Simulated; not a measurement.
# Quasi-random alloys: (Te,Se) by DFT and G0W0, part 3 of 3

Wanted: a short ladder of methods on each member of a series ((Te,Se); quasi-random alloys).

LDA, HSE06 and G0W0, plane waves, PAW. Known limits of the many-body steps: not at the basis limit; mesh may overstate the screening; screening runs away on this mesh; no spin-orbit coupling; coarse k mesh.

So far. Step 10 (Cd4TeSe3, x = 0.75 (Se on 6 of 8 Te sites): G0W0): The gap on the mesh goes from 0.12 eV to 0.81 eV, a correction of +0.69 eV. Between the two edge states, bare exchange in place of the xc potential would open the gap by 6.26 eV, and correlation takes back 5.57 eV. The start differs from the 0.14 eV found before because the density comes from another mesh. Step 11 (Cd4TeSe3, x = 0.75 (Se on 6 of 8 Te sites): HSE06): The gap stands +1.15 eV against LDA.

## (12) CdSe, x = 1 (Se on 8 of 8 Te sites): LDA

This step: DFT, LDA, plane waves, PAW; PAW set soft_1.

File input.yaml:

```yaml
crystal:
  lattice:
    - [0.0, 6.0077672699, -6.0077672699]
    - [6.0077672699, 6.0077672699, 0.0]
    - [6.0077672699, 0.0, -6.0077672699]
  atoms:
    - { symbol: Cd, position: [0.0, 0.0, 0.0] }
    - { symbol: Cd, position: [0.0, 0.5, 0.0] }
    - { symbol: Cd, position: [0.5, 0.5, 0.0] }
    - { symbol: Cd, position: [0.5, 0.0, 0.0] }
    - { symbol: Cd, position: [0.0, 0.5, 0.5] }
    - { symbol: Cd, position: [0.0, 0.0, 0.5] }
    - { symbol: Cd, position: [0.5, 0.0, 0.5] }
    - { symbol: Cd, position: [0.5, 0.5, 0.5] }
    - { symbol: Se, position: [0.875, 0.375, 0.875] }
    - { symbol: Se, position: [0.875, 0.875, 0.875] }
    - { symbol: Se, position: [0.375, 0.875, 0.875] }
    - { symbol: Se, position: [0.375, 0.375, 0.875] }
    - { symbol: Se, position: [0.875, 0.875, 0.375] }
    - { symbol: Se, position: [0.875, 0.375, 0.375] }
    - { symbol: Se, position: [0.375, 0.375, 0.375] }
    - { symbol: Se, position: [0.375, 0.875, 0.375] }
kpoints:
  mp_grid: { grid: [4, 4, 4] }
  band_path:
    path:
      - [[0.0, 0.0, 0.0], [0.5, 0.0, 0.0]]
      - [[0.0, 0.5, 0.0], [0.0, 0.0, 0.0], [0.0, 0.0, 0.5]]
      - [[0.5, 0.5, 0.5], [0.0, 0.0, 0.0]]
    npoints: 10
hamiltonian:
  xc: lda
  pseudopotentials: { kind: paw, paw: { folder: soft_1 }, xc_functional: pbe }
scf:
  occupations: { method: fermi_dirac, width: 0.02 }
  n_extra_bands: 9
output:
  eigenvalues: true
  write_density: true
  write_potential: true
  elf: true
  volumetric_format: npy
```

Run with:

```
$ dft run input.yaml --threads 4 --pin off --max-ram 17510MiB --backend cpu --events-out ev --progress --plain --runs-dir out
```

Numbers of over 12 decimals in the logs are rounded to 6 here.

The program printed:

```text
[...]
Crystal: 16 atoms, lattice volume = 433.680 Å³
Basis set: ecut = 420 eV, 8441 PW (Γ)
Bands: 153, of which v1, the nominal top of the filled ones, is band 144 counted from 1 (143 counted from 0)
Symmetry: 192 space group operations
[...]
k-points: 8 of 64 (time reversal used)
[...]
--- Band table (eV; the first three rows and the last of 8) ---
  k-point 0: bands = [... 140 lower, 6.6977, 7.5134, 7.5134, 7.5134, 7.9186, 9.7355, 9.7355, 9.7355, ... 5 higher]
  k-point 1: bands = [... 140 lower, 6.8032, 6.8032, 7.3758, 7.3758, 8.9941, 9.7601, 10.4391, 10.4391, ... 5 higher]
  k-point 2: bands = [... 140 lower, 7.0740, 7.0740, 7.0740, 7.0740, 9.6661, 9.6661, 11.0728, 11.0728, ... 5 higher]
  k-point 7: bands = [... 140 lower, 6.6716, 6.6716, 6.6716, 6.6716, 10.9002, 10.9002, 10.9002, 10.9002, ... 5 higher]
[key lines of the parts left out:]
SCF converged after 9 iterations
Free energy (F): -108018.412606 eV
Fermi energy:    7.727043 eV
```

Run time: 67 s. Hardware: 4 threads of Arm Neoverse V1, shared host; peak memory 2.8 GiB; 4.3 min of CPU time.

This step gave:

- gap: 0.4052 eV
- valence top at: Γ
- conduction bottom at: Γ
- least direct gap: 0.4052 eV

In a supercell the zone is folded, so edges from different points of the primitive zone can meet at one k.

The electronic bands at the labelled points (eV, zero at the top of the highest nominally filled band):

```csv
point,band 141,band 142,band 143,band 144,band 145,band 146,band 147,band 148
Γ,-0.82,0.00,0.00,0.00,0.41,2.22,2.22,2.22
X,-0.44,-0.44,-0.44,-0.44,2.15,2.15,3.56,3.56
jump to Y,-0.44,-0.44,-0.44,-0.44,2.15,2.15,3.56,3.56
Γ,-0.82,0.00,0.00,0.00,0.41,2.22,2.22,2.22
Z,-0.44,-0.44,-0.44,-0.44,2.15,2.15,3.56,3.56
jump to R,-0.44,-0.44,-0.44,-0.44,2.15,2.15,3.56,3.56
Γ,-0.82,0.00,0.00,0.00,0.41,2.22,2.22,2.22
```

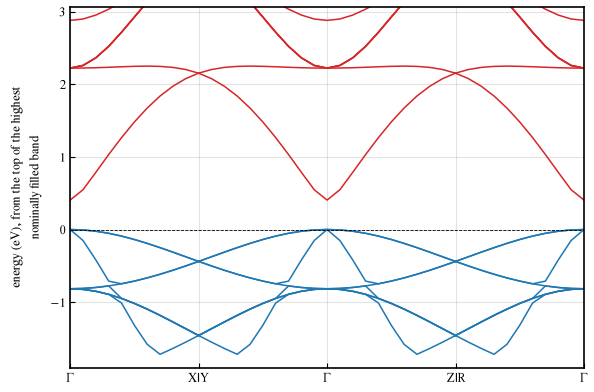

Electronic bands along the path; lines of filled and empty bands in two colours.

It takes space group F-43m (No. 216, cubic). The conventional cell has a = 6.008 Å, b = 6.008 Å, c = 6.008 Å, α = 90.00°, β = 90.00°, γ = 90.00°. Nearest to Cd lie 4 Se at 2.60 Å. Nearest to Se lie 4 Cd at 2.60 Å. It derives from CdTe. Farther neighbours and most contacts between anions are not listed.

The structure was relaxed with LDA.

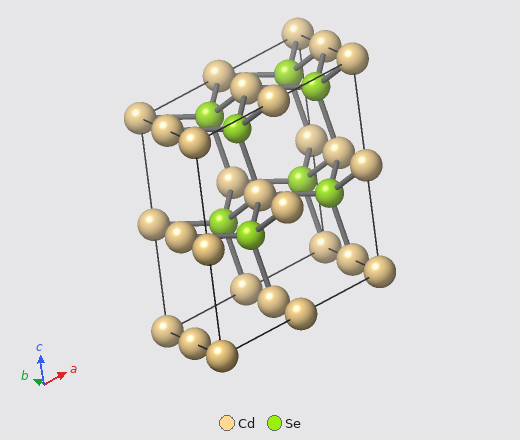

The cell of this member (cadmium orange, selenium green). Bonds to atoms that aren't drawn are left out. Some periodic images of atoms are drawn too.

## (13) CdSe, x = 1 (Se on 8 of 8 Te sites): G0W0

This step: G0W0 on LDA, plane waves, PAW; PAW set soft_1.

input.yaml, the sections that differ from step 12:

```yaml
kpoints:
  mp_grid: { grid: [2, 2, 2] }
scf:
  occupations: { method: fixed }
gw:
  n_empty_bands: 911
  ecut_chi: 95.0
  qp_bands: [v4, c4]
  qp_kpoints: band_edges
  screening: { model: contour_deformation }
# crystal, hamiltonian: as in step 12
# output: removed
```

The program printed:

```text
[...]
Crystal: 16 atoms, lattice volume = 433.680 Å³
Basis set: ecut = 420 eV, 8441 PW (Γ)
Bands: 173, of which v1, the nominal top of the filled ones, is band 144 counted from 1 (143 counted from 0)
Symmetry: 192 space group operations
[...]
k-points: 3 of 8
[...]
0   148      9.7444    -8.3905    -4.1232   -13.0231  0.7483    10.2718    10.2539  root
[...]
2   145     10.7177    -9.0691    -4.0314   -13.5588  0.7388    11.1888    11.1760  root
     2   146     10.7177    -9.0691    -4.0314   -13.5588  0.7388    11.1888    11.1760  root
     2   147     11.2154    -9.0748    -4.4393   -14.0869  0.7333    11.8134    11.7883  root
     2   148     11.2154    -9.0748    -4.4393   -14.0869  0.7333    11.8134    11.7883  root
[key lines of the parts left out:]
SCF converged after 8 iterations
Free energy (F): -108017.939633 eV
Fermi energy:    7.545031 eV
```

The job ended after 8.2 min (4 threads; peak memory 7.2 GiB).

Numbers from this step:

| Property | Result |
| --- | --- |
| bands summed | 1055 |
| RPA ε∞ on this mesh (eigenvalues) | 141.1, 141.1, 141.1 |
| plane waves in the screening matrix | 941 |
| G0W0 gap on the mesh | 1.102 eV |
| k of the valence top | 0, 0, 0 |
| k of the conduction bottom | 0, 0, 0 |
| starting gap on the mesh | 0.3837 eV |
| least direct G0W0 gap on the computed points | 1.102 eV |

The gap on the mesh goes from 0.38 eV to 1.10 eV, a correction of +0.72 eV. Between the two edge states, bare exchange in place of the xc potential would open the gap by 6.66 eV, and correlation takes back 5.94 eV. The start differs from the 0.41 eV found before because the density comes from another mesh.

## (14) CdSe, x = 1 (Se on 8 of 8 Te sites): HSE06

This step: DFT, HSE06, plane waves, PAW; PAW set soft_1.

input.yaml: that of step 13 with these lines changed.

```diff
@@ -24,12 +24,17 @@
   mp_grid: { grid: [2, 2, 2] }
+  band_path:
+    path:
+      - [0.0, 0.0, 0.0]
+      - [0.5, 0.0, 0.0]
+      - [0.0, 0.5, 0.0]
+      - [0.0, 0.0, 0.5]
+      - [0.5, 0.5, 0.5]
+    npoints: 1
 hamiltonian:
-  xc: lda
-  pseudopotentials: { kind: paw, paw: { folder: soft_1 }, xc_functional: pbe }
+  xc: hse06
+  pseudopotentials: { kind: paw, paw: { folder: soft_1 } }
 scf:
   occupations: { method: fixed }
-gw:
-  n_empty_bands: 911
-  ecut_chi: 95.0
-  qp_bands: [v4, c4]
-  qp_kpoints: band_edges
-  screening: { model: contour_deformation }
+  n_extra_bands: 9
+output:
+  eigenvalues: true
```

The program printed:

```text
[...]
Crystal: 16 atoms, lattice volume = 433.680 Å³
Basis set: ecut = 420 eV, 8441 PW (Γ)
Bands: 153, of which v1, the nominal top of the filled ones, is band 144 counted from 1 (143 counted from 0)
Symmetry: 192 space group operations
[...]
k-points: 3 of 8
[...]
SCF iter   1: F=—  HF=-109801.218995 eV  |F-HF|=—  |Δ(HF+E_count)|=         —  Δρ=5.23e-2  dr2=1.08e1  ethr=1.00e-1  ⟨swp⟩=6.0  Hψ=1188  notcnv=0
[...]
Free energy (F): -109841.082626 eV
Frozen-core exchange: fock
[...]
Internal energy: -109841.082626 eV  (E = F + TS)
E sigma→0 (E₀):  -109841.082626 eV
Fermi energy:    7.264823 eV
[...]
--- Band table (eV) ---
  k-point 0: bands = [... 140 lower, 6.4077, 7.2648, 7.2648, 7.2648, 8.9165, 10.7005, 10.7005, 10.7005, ... 5 higher]
  k-point 1: bands = [... 140 lower, 6.8058, 6.8058, 6.8058, 6.8058, 10.6190, 10.6190, 11.9664, 11.9664, ... 5 higher]
  k-point 2: bands = [... 140 lower, 6.3823, 6.3823, 6.3823, 6.3823, 11.6105, 11.6105, 12.2252, 12.2252, ... 5 higher]
```

It took 3.2 min on 4 threads; peak memory 3.3 GiB; 12 min of CPU time.

This step gave:

```yaml
gap: 1.652 eV
valence_top_at: Γ
conduction_bottom_at: Γ
least_direct_gap: 1.652 eV
```

The gap stands +1.25 eV against LDA.

## (15) The series together

Gaps in eV; G0W0 is the gap on the mesh, lowered by the amount that the mesh misses the start's edges, a rough step that assumes the same correction there; * marks bindings not settled in the k mesh.

```csv
member,atoms,space group,LDA,HSE06,spin-orbit change,G0W0,exciton binding,GW time
"CdTe, x = 0 (Se on 0 of 8 Te sites)",16,F-43m,0.60,1.75,-,1.30,-,14 min
"Cd4Te3Se, x = 0.25 (Se on 2 of 8 Te sites)",16,Amm2,0.27,1.37,-,-,-,-
"Cd2TeSe, x = 0.5 (Se on 4 of 8 Te sites)",16,Ima2,0.20,1.33,-,-,-,-
"Cd4TeSe3, x = 0.75 (Se on 6 of 8 Te sites)",16,Amm2,0.14,1.29,-,0.81,-,20 min
"CdSe, x = 1 (Se on 8 of 8 Te sites)",16,F-43m,0.41,1.65,-,1.10,-,8.2 min
```

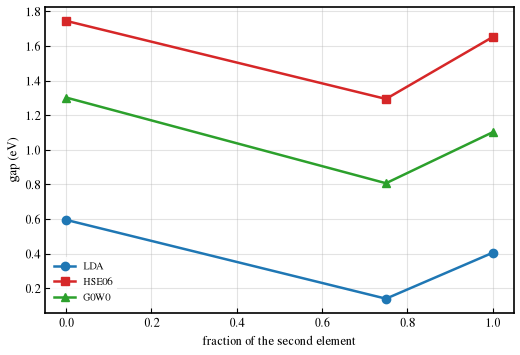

Gaps against composition.

## (16) Outcome

```
CdTe, x = 0 (Se on 0 of 8 Te sites)        : LDA 0.60, HSE06 1.75, G0W0 1.30 eV
Cd4Te3Se, x = 0.25 (Se on 2 of 8 Te sites) : LDA 0.27, HSE06 1.37 eV
Cd2TeSe, x = 0.5 (Se on 4 of 8 Te sites)   : LDA 0.20, HSE06 1.33 eV
Cd4TeSe3, x = 0.75 (Se on 6 of 8 Te sites) : LDA 0.14, HSE06 1.29, G0W0 0.81 eV
CdSe, x = 1 (Se on 8 of 8 Te sites)        : LDA 0.41, HSE06 1.65, G0W0 1.10 eV
```

From x = 0 (Se on 0 of 8 Te sites) to x = 1 (Se on 8 of 8 Te sites) the G0W0 gap goes from 1.30 eV to 1.10 eV and the LDA gap from 0.60 eV to 0.41 eV. Bowing by G0W0, the linear mean of the ends less the gap over x(1 − x): 1.8 eV at x = 0.75. Each cell mimics a random alloy in its near pair correlations only, and one cell stands for each composition. No sound G0W0 result stands for x = 0.25 (Se on 2 of 8 Te sites) and x = 0.5 (Se on 4 of 8 Te sites): the run was not made, did not end or was set aside. The structures are generated and relaxed with symmetry kept; the mixed members are model cells. Bands and cutoff are finite, so the gap is not at the basis limit. The miss can reach some tenths of an eV and take either sign; the mesh is an error of its own. For x = 0 (Se on 0 of 8 Te sites): the 2×2×2 mesh is coarse for this cell (its supercell is 18 Å along the shortest edge). The RPA ε∞ on it, from the LDA start, is 50.31; such meshes misread the long-range screening, most where the gap is narrow. For x = 0 (Se on 0 of 8 Te sites): the RPA ε∞ on this mesh reaches over 25; with a narrow direct gap a coarse mesh can overstate it, and the correction is then too small. The many-body steps are scalar-relativistic: spin-orbit coupling is not in them. For x = 0.75 (Se on 6 of 8 Te sites): the 2×2×2 mesh is coarse for this cell (its supercell is 17 Å along the shortest edge). The RPA ε∞ on it, from the LDA start, is 288.15, 379.08 and 2535.18; such meshes misread the long-range screening, most where the gap is narrow. For x = 0.75 (Se on 6 of 8 Te sites) and x = 1 (Se on 8 of 8 Te sites): on this mesh the RPA ε∞ passes 90, more than nearly any semiconductor shows; a coarse mesh does this where one point with a narrow direct gap carries much weight. The screening is then too strong, and the G0W0 gap should not be taken as the material's. For x = 1 (Se on 8 of 8 Te sites): the 2×2×2 mesh is coarse for this cell (its supercell is 17 Å along the shortest edge). The RPA ε∞ on it, from the LDA start, is 141.12; such meshes misread the long-range screening, most where the gap is narrow.

[Paths, hosts, dates, memory and timing lines, banners, echoed tables and standing remarks are left out of the program output.]

[Logs are printed without paths, hosts, clocks, repeated set-up lines and the standing remarks that a program may print on its own settings, such as how far it seeks lower states.]

[Runs of the session that timed out or met a known fault of the program may be left out.]

[Cells called generated may have been cut or substituted from an entry of the Crystallography Open Database or the Materials Project.]

[Hosts, paths, dates, database ids (printed as entryN), source tags and the programs' standing remarks are cut or masked in the printed files.]
